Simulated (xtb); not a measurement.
# doublet [CH6B2S2]+ at 3 levels

We compute a comparison of 3 runs (GFN2-xTB, GFN0-xTB, GFN1-xTB) of doublet [CH6B2S2]+. 

The calculation is run with xtb 6.7.1.

6 further runs of the same task are left out: 6 set aside as unsound or not needed.

### 1 The molecule

[CH6B2S2]+ has 11 atoms, charge +1, and is taken as a doublet. As SMILES of the parent species, `BSBSC`. Geometry: relaxed at GFN2-xTB. This is one conformer, not always the lowest. That shape belongs to the parent species and isn't relaxed for this state.

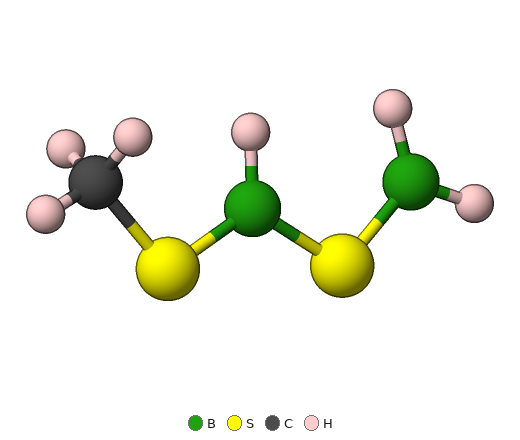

The structure, seen from a chosen angle (boron green, sulfur yellow, carbon dark grey, hydrogen pink).

### 2 Energy and gradient at GFN2-xTB (run 1)

Contents of coord:

```
$coord
      0.862981229333      2.136184205799      5.254780332008  b
      2.794564787619      1.591640725727      2.593138879995  s
      0.689542165615      0.249424951189      0.256492526895  b
      1.881770377641     -0.609115421751     -2.734395907811  s
     -0.941215890892     -1.814212668686     -4.337696243727  c
     -1.285618477105      1.639545282987      5.200394014141  h
      1.830029676349      3.002585839418      7.032710259101  h
     -1.445432615465     -0.062720010076      0.717755776655  h
     -0.319061358882     -2.606952777966     -6.121276451933  h
     -1.826779347414     -3.261327140402     -3.188591581865  h
     -2.240780546797     -0.265052986240     -4.673330500722  h
$end
```

Started as:

```console
$ xtb --gfn 2 --grad --json -c 1 --uhf 1 -- coord | tee run.log
```

The log of the run:

```text
* xtb version 6.7.1
[...]
          :  # basis functions                  38          :
[...]
          :  # electrons                        27          :
[...]
          :  Hamiltonian                  GFN2-xTB          :
[...]
          :  net charge                          1          :
          :  unpaired electrons                  1          :
[...]
   *** convergence criteria satisfied after 18 iterations ***
[...]
         ::                     SUMMARY                     ::
         :::::::::::::::::::::::::::::::::::::::::::::::::::::
         :: total energy             -13.717545406688 Eh    ::
         :: gradient norm              0.033511067533 Eh/a0 ::
         :: HOMO-LUMO gap              3.382456113149 eV    ::
         ::.................................................::
         :: SCC energy               -13.846932191368 Eh    ::
         :: -> isotropic ES            0.119953726134 Eh    ::
         :: -> anisotropic ES         -0.003222762943 Eh    ::
         :: -> anisotropic XC          0.003884694877 Eh    ::
         :: -> dispersion             -0.005983995400 Eh    ::
         :: repulsion energy           0.129386784681 Eh    ::
         :: add. restraining           0.000000000000 Eh    ::
         :: total charge               1.000000000000 e     ::
         :::::::::::::::::::::::::::::::::::::::::::::::::::::
[...]
        14        1.0800           -0.5884532             -16.0126 (HOMO)
        15                         -0.4641502             -12.6302 (LUMO)
[...]
          | TOTAL ENERGY              -13.717545406688 Eh   |
          | GRADIENT NORM               0.033511067533 Eh/α |
          | HOMO-LUMO GAP               3.382456113149 eV   |
           -------------------------------------------------
[...]
```

Standard error:

```text
normal termination of xtb
```

Wall time 0.05 s (1 thread of Intel Xeon Platinum 8259CL at 2.50GHz (Skylake/Cascade Lake), shared host).

### 3 Energy and forces at GFN0-xTB (run 2)

Contents of input.xyz:

```xyz
11

B      0.45667     1.13042     2.78071
S      1.47882     0.84226     1.37223
B      0.36489     0.13199     0.13573
S      0.99579    -0.32233    -1.44698
C     -0.49807    -0.96004    -2.29541
H     -0.68032     0.86761     2.75193
H      0.96841     1.58890     3.72155
H     -0.76489    -0.03319     0.37982
H     -0.16884    -1.37954    -3.23924
H     -0.96669    -1.72582    -1.68733
H     -1.18577    -0.14026    -2.47302
```

Started as:

```console
$ xtb input.xyz --json -c 1 --uhf 1 --gfn 0 --grad > run.log 2> xtb.err
```

The log of the run:

```text
* xtb version 6.7.1
[...]
          :  # basis functions                  44          :
[...]
          :  # electrons                        27          :
[...]
 Zeroth order Hamiltonian       ...        0 min,  0.000 sec ( 11.839%)
[...]
         ::                     SUMMARY                     ::
         :::::::::::::::::::::::::::::::::::::::::::::::::::::
         :: total energy             -12.887442687738 Eh    ::
         :: gradient norm              0.033163668865 Eh/a0 ::
         :: HOMO-LUMO gap              4.067031926593 eV    ::
         ::.................................................::
         :: H0 energy                -14.379529044082 Eh    ::
         :: repulsion energy           0.154211469979 Eh    ::
         :: electrostat energy         1.340470943916 Eh    ::
         :: -> Gsolv                   0.000000000000 Eh    ::
         ::    -> Gsasa                0.000000000000 Eh    ::
         ::    -> Gshift               0.000000000000 Eh    ::
         :: dispersion energy         -0.002596057526 Eh    ::
         :: short-range corr.         -0.000000000027 Eh    ::
         :: add. restraining           0.000000000000 Eh    ::
         :: total charge               1.000000000000 e     ::
         :::::::::::::::::::::::::::::::::::::::::::::::::::::
[...]
        14        1.0000           -0.4063291             -11.0568 (HOMO)
        15                         -0.2568684              -6.9897 (LUMO)
[...]
          | TOTAL ENERGY              -12.887442687738 Eh   |
          | GRADIENT NORM               0.033163668865 Eh/α |
          | HOMO-LUMO GAP               4.067031926593 eV   |
           -------------------------------------------------
[...]
```

Standard error:

```text
normal termination of xtb
```

Wall time 0.042 s (1 thread of Intel Xeon Platinum 8259CL at 2.50GHz (Skylake/Cascade Lake), shared host).

### 4 Energy and forces at GFN1-xTB (run 3)

Contents of start.xyz:

```xyz
11

B      0.45667000     1.13042000     2.78071000
S      1.47882000     0.84226000     1.37223000
B      0.36489000     0.13199000     0.13573000
S      0.99579000    -0.32233000    -1.44698000
C     -0.49807000    -0.96004000    -2.29541000
H     -0.68032000     0.86761000     2.75193000
H      0.96841000     1.58890000     3.72155000
H     -0.76489000    -0.03319000     0.37982000
H     -0.16884000    -1.37954000    -3.23924000
H     -0.96669000    -1.72582000    -1.68733000
H     -1.18577000    -0.14026000    -2.47302000
```

Started as:

```console
$ xtb -c 1 --uhf 1 --grad --gfn 1 -- start.xyz > out.txt
```

The log of the run:

```text
* xtb version 6.7.1
[...]
          :  # basis functions                  44          :
[...]
          :  # electrons                        27          :
[...]
          :  Hamiltonian                  GFN1-xTB          :
[...]
          :  net charge                          1          :
          :  unpaired electrons                  1          :
[...]
   *** convergence criteria satisfied after 19 iterations ***
[...]
         ::                     SUMMARY                     ::
         :::::::::::::::::::::::::::::::::::::::::::::::::::::
         :: total energy             -15.044554492908 Eh    ::
         :: gradient norm              0.034872432014 Eh/a0 ::
         :: HOMO-LUMO gap              4.235323763441 eV    ::
         ::.................................................::
         :: SCC energy               -15.192648684452 Eh    ::
         :: -> electrostatic           0.105049895751 Eh    ::
         :: repulsion energy           0.152140222686 Eh    ::
         :: dispersion energy         -0.004046031141 Eh    ::
         :: halogen bond corr.         0.000000000000 Eh    ::
         :: add. restraining           0.000000000000 Eh    ::
         :: total charge               1.000000000000 e     ::
         :::::::::::::::::::::::::::::::::::::::::::::::::::::
[...]
        14        1.3936           -0.6382027             -17.3664 (HOMO)
        15                         -0.4825575             -13.1311 (LUMO)
[...]
          | TOTAL ENERGY              -15.044554492908 Eh   |
          | GRADIENT NORM               0.034872432014 Eh/α |
          | HOMO-LUMO GAP               4.235323763441 eV   |
           -------------------------------------------------
[...]
```

Standard error:

```text
normal termination of xtb
```

Run time: 0.05 s. Hardware: 1 thread of Intel Xeon Platinum 8259CL at 2.50GHz (Skylake/Cascade Lake), shared host.

### 5 All runs side by side

```tsv
run	level	energy (Eh)	HOMO energy (eV)	LUMO energy (eV)	dispersion energy (kJ/mol)	wall time
1	GFN2-xTB	-13.717545	-16.01	-12.63	-15.71	0.05 s
2	GFN0-xTB	-12.887443	-11.06	-6.99	-6.82	0.042 s
3	GFN1-xTB	-15.044554	-17.37	-13.13	-10.62	0.05 s
```

### 6 Results

```
                          quantity          value
               run 3: total energy   -15.04455 Eh
run 3: HOMO energy (partly filled)      -17.37 eV
                run 3: LUMO energy      -13.13 eV
          run 3: dispersion energy  -10.62 kJ/mol
   run 3: largest force on an atom     1.076 eV/Å
```

Force-field and semi-empirical energies have zeros of their own, so their totals don't compare. All runs together took 0.14 s, the longest 0.05 s.
